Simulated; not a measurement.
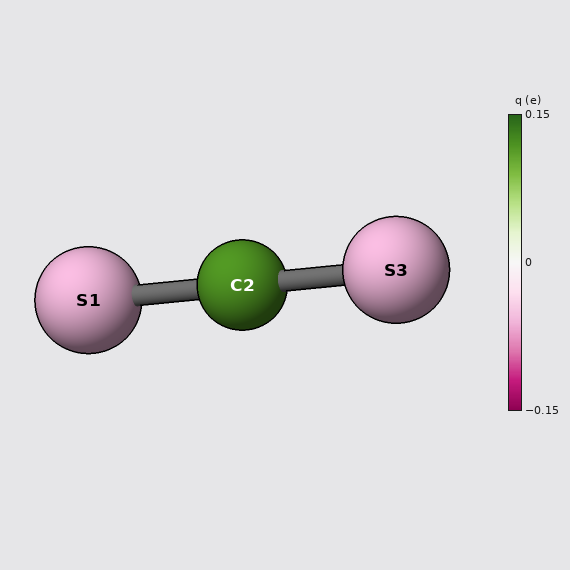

Atoms are coloured by their Mulliken charges. The computed structure is the end point of a PBE0-D4/def2-TZVP optimisation. No frequency run is at hand to confirm it as a minimum. Properties computed with RKS PBE0-D4/def2-TZVP.

Give the Mulliken charges atom by atom.

```json
{"atom": "S1", "value (e)": "−0.06"}
{"atom": "C2", "value (e)": "0.12"}
{"atom": "S3", "value (e)": "−0.06"}
```

Mulliken values depend strongly on the basis set and can even reverse the polarity of a bond.

Timing: the PBE0-D4/def2-TZVP relaxation behind this (3 atoms in its input) took 8 s of wall time on 2 threads of Arm Neoverse V1. The host was shared, and the program was a development build.
